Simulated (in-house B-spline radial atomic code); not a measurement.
The Am⁹¹⁺ ion in the configuration [He] 2s2. The calculation used an in-house B-spline radial code at this level: Dirac-Hartree-Fock, average of configuration, Fermi nucleus, basis-set limit.

Wanted: the electron density ρ(r) on a logarithmic scale.

The density falls from 5.2×10⁶ electrons/bohr³ at the inner end (r = 0.00021 bohr) to 0.001 at r = 0.217 bohr, a common measure of the size of an atom or ion. The highest occupied orbital, 2s (⟨r⟩ = 0.0519 bohr, −35.16 keV), is also the most diffuse and sets the fall-off far out: over the last part drawn ln ρ falls by 90 per bohr, against 2√(−2ε) = 100 for the pure exponential. The steps in the slope mark the shells; the radial density has its minima at 0.029 bohr.

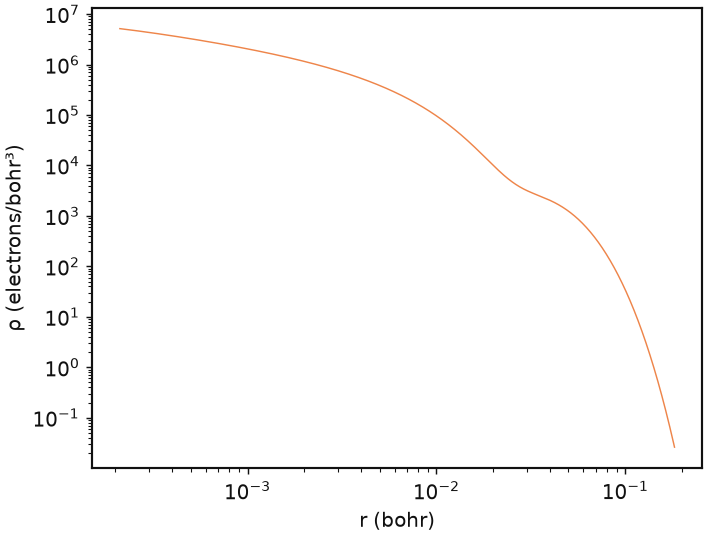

A run of the calculation behind this took 0.1 s on one thread (processor not recorded).
